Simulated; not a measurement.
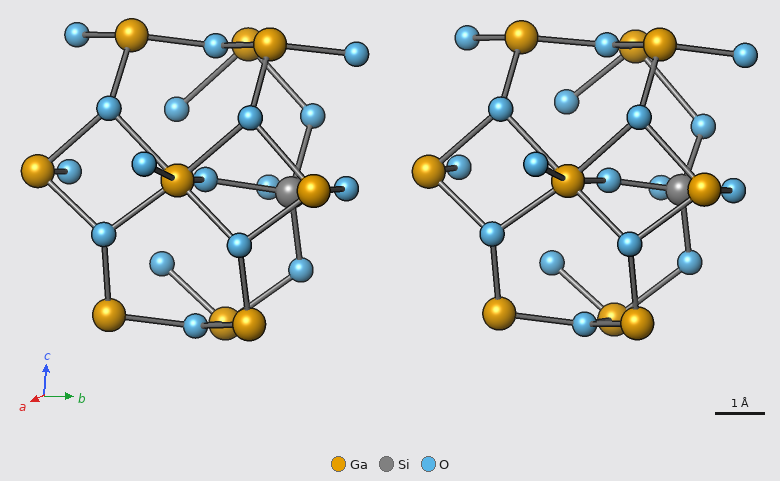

Two geometries of a defect cell of composition Ga46SiO72, drawn at one scale. One is the start of a relaxation, the other its converged end. Style: ball-and-stick. Shown: the atoms within 4.2 Å of the atom that moves most (axes of the cell of the calculation (origin shifted)), slightly off an axis.

These are results of an electronic-structure code, DFT, PBEsol, PAW, plane waves, not measurements. (plane-wave cutoff 420 eV; k-point mesh 1 × 1 × 1; mesh shifted by (0.25, 0.25, 0.25); no spin polarisation; atoms relaxed in a fixed cell; force threshold 0.03 eV/Å; at most 80 steps)

Which one is relaxed?

Answer. The right one is the relaxed one. The atom that moves furthest is an O atom (0.28 Å along +b). Largest moves by element: O 0.28 Å, Ga 0.13 Å, Si 0.07 Å. The cell doesn't change. Some distances before and after: O–Si 1.863 → 1.604 Å, O–Si 1.911 → 1.690 Å, O–Si 1.874 → 1.682 Å, Ga–O 2.034 → 2.224 Å. Bond angles that change, for instance: Ga–O–Si 123.3° → 134.7°, O–Ga–O 95.9° → 102.4°, O–Ga–O 92.6° → 99.0°. After 6 geometry steps the energy has fallen by 3.722 eV per cell of the calculation. Largest force component: 4.2 eV/Å at the start, 0.025 eV/Å at the end.

Cost: the PBEsol relaxation behind this (119 atoms in its input) took 11 s on one NVIDIA GB200 GPU, with 8 threads of Arm Neoverse V2. Command: `dft run in.yaml --threads 8 --pin off --max-ram 118750MiB --runs-dir r --events-out ev --progress --plain --backend cuda --devices 0, --max-vram 170GiB`. The host was shared, and the program was a development build.
